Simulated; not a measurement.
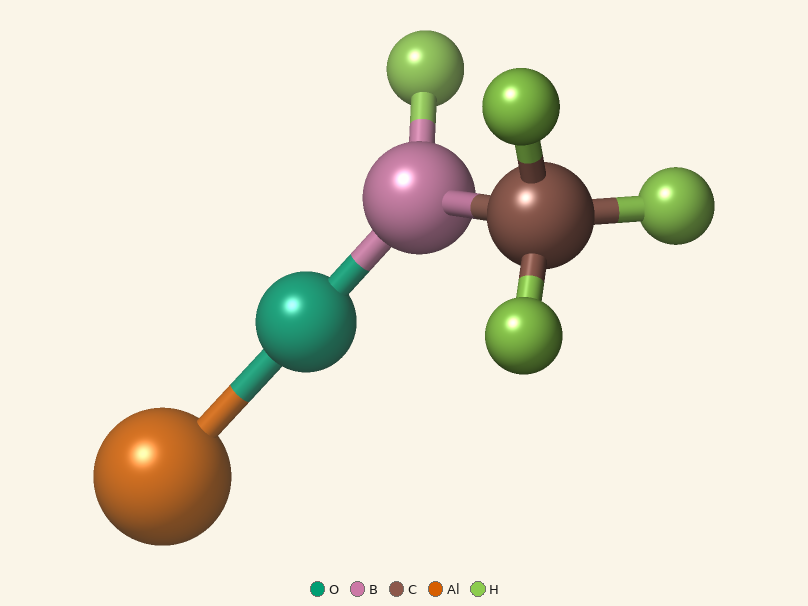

Rendered structure (ball-and-stick style).

Question: Which formula does it have?

Answer: CH₄AlBO, 8 atoms: 1 carbon, 4 hydrogen, 1 aluminium, 1 boron and 1 oxygen.

Question: Count the bonded pairs by element.

Answer: 3 C–H, 1 B–O, 1 C–B, 1 Al–O, 1 B–H. Sticks follow a distance rule.

More results for the same structure follow; atom numbers are the same in all pictures, views and colours differ. Computed geometry: PBE0-D4/def2-TZVP optimisation. No frequency run is at hand to confirm it as a minimum.

**Shape**

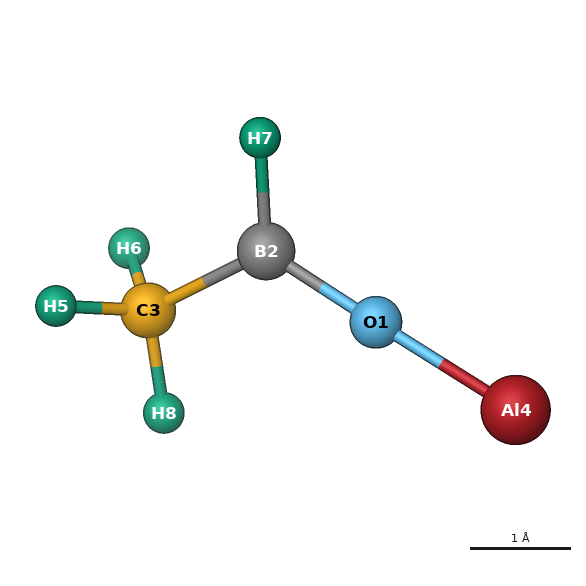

Atoms carry their numbers in the input. No frequency run is at hand to confirm it as a minimum.

Give these bond angles: B2–O1–Al4, O1–B2–C3, O1–B2–H7, C3–B2–H7, B2–C3–H5, B2–C3–H6, B2–C3–H8, H5–C3–H6, H5–C3–H8, H6–C3–H8.

```tsv
angle	degrees
B2–O1–Al4	179.0
O1–B2–C3	122.3
O1–B2–H7	117.9
C3–B2–H7	119.8
B2–C3–H5	109.7
B2–C3–H6	110.0
B2–C3–H8	114.1
H5–C3–H6	105.1
H5–C3–H8	108.7
H6–C3–H8	108.8
```

**Electronic properties**

No frequency run is at hand to confirm it as a minimum. Properties computed with RKS r2SCAN-D4/def2-TZVPP.

Question: What is the dispersion correction?

Answer: −3.5 kJ/mol.

**Dipole moment**

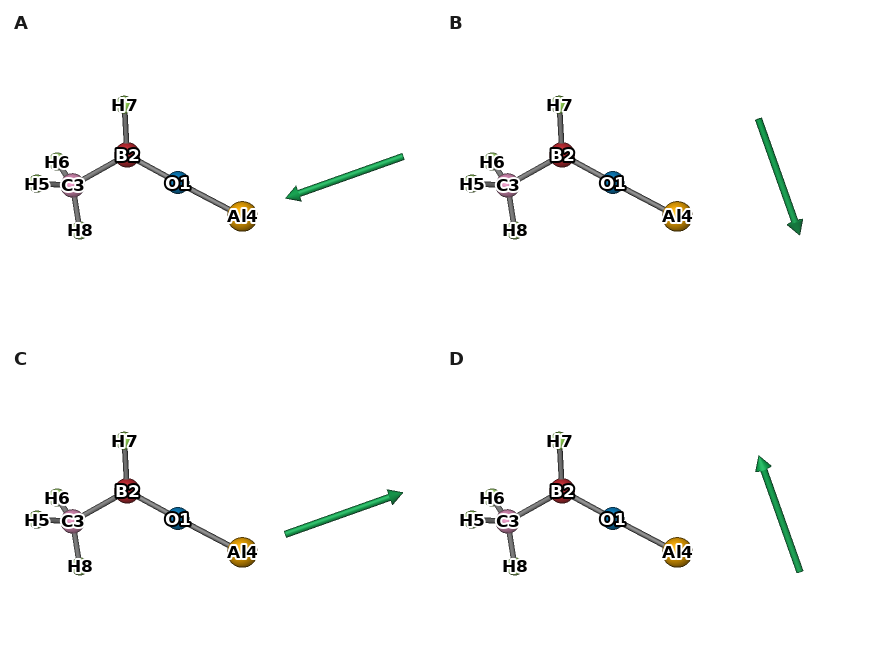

The same molecule four times, each with an arrow. No frequency run is at hand to confirm it as a minimum. Method: RKS PBE0-D4/def2-TZVP.

Question: Which arrow points along the dipole moment, from the negative to the positive end?

Answer: B. The dipole moment is 0.50 D; it points from the side of H7 to the side of Al4 (the outermost atoms at the two ends).

**Charges**

The questions are on Mulliken charges. No frequency run is at hand to confirm it as a minimum. Method: RKS PBE0-D4/def2-TZVP.

List the Mulliken charges.

| atom | value (e) |
| --- | --- |
| O1 | −0.26 |
| B2 | 0.19 |
| C3 | −0.45 |
| Al4 | 0.15 |
| H5 | 0.14 |
| H6 | 0.14 |
| H7 | −0.02 |
| H8 | 0.12 |

Mulliken values depend strongly on the basis set and can even reverse the polarity of a bond.

Wall times with 8 atoms in the input: r2SCAN-D4/def2-TZVPP, 4.4 s; PBE0-D4/def2-TZVP, 26 s. They ran on 2 threads of Arm Neoverse V2. Launch command: `dft run in.yaml --threads 2 --pin off --events-out ev --progress --plain --max-ram 4352MiB`. Each time covers all that its run computed. The hosts were shared with other jobs. The program was a development build.
